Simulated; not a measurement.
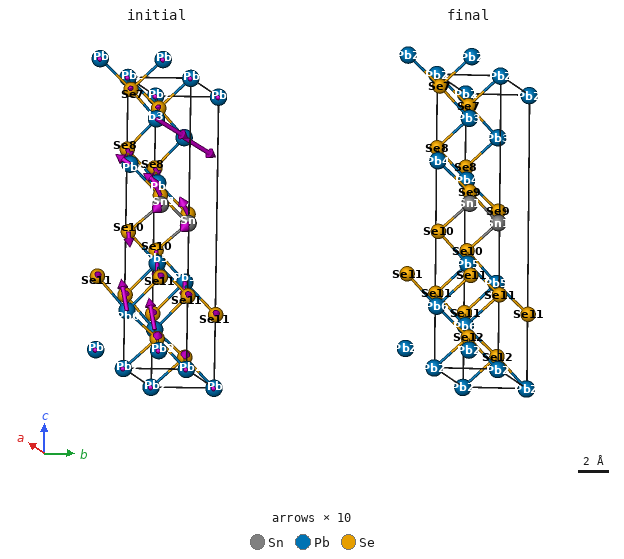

The structure of crystalline SnPb$_{5}$Se$_{6}$ (a generated structure, set up in P1) (coarse preliminary run) before (left) and after (right) a relaxation, at one scale. The purple arrows give the displacements (the part carried along by the change of the cell is left out), 10 times their true length.

A ball-and-stick model of the cell of the calculation, repeated 2 × 1 × 1 with one cell outlined, seen from a free direction.

All numbers below come from DFT PBE, scalar-relativistic, plane waves, PAW. Set-up: plane-wave cutoff 420 eV; k-point mesh 6 × 6 × 1; occupations gaussian; smearing width 0.2 eV; no spin polarisation; cell and atoms relaxed; force threshold 0.025 eV/Å; at most 60 steps.

Question: What changed between the two?

Answer: After 4 accepted moves (5 points after the start) the energy has fallen by 48.3 meV per atom. Largest force component: 1.4 eV/Å at the start, 0.018 eV/Å at the end. The pressure goes from 2.01 to 0.00 GPa. At 1 point the geometry stayed and the basis and grid were re-selected for the new cell (energy shift of 0.1 meV per atom at most each time). The largest move relative to the cell is that of Pb3, 0.30 Å roughly along [−2 1 0]. By element the largest moves are Pb 0.30 Å, Se 0.15 Å, Sn 0.12 Å. The volume changes by +2.9 %, with a 4.285 → 4.377 Å (+2.1 %), b 4.334 → 4.386 Å (+1.2 %), c 21.330 → 21.473 Å (+0.7 %), α 89.2° → 89.8°, β 90.7° → 90.0°, γ 118.9° → 120.0°. Near-neighbour distances that change, for instance: Pb3–Se7 2.722 → 3.081 Å, Pb6–Se12 2.897 → 3.088 Å, Sn1–Se9 2.820 → 3.010 Å, Pb6–Se12 (another image) 2.931 → 3.118 Å. Among the angles between lasting bonds that change: Se7–Pb3–Se8 169.4° → 178.7°, Se7–Pb3–Se8 168.7° → 176.8°, Pb5–Se11–Pb6 96.3° → 89.8°. The space group, which depends on the tolerance, stays P1 (No. 1).

The PBE cell relaxation behind this (12 atoms in its input) took 1.9 min of wall time on 4 threads of Intel Xeon Platinum 8259CL (Skylake/Cascade Lake), with a peak memory of 1.5 GiB. The command was `dft run input.yaml --threads 4 --pin off --max-ram 8192MiB --backend cpu --events-out ev --progress --plain --runs-dir out`. The host was shared, so the time is rough. The program was a development build.
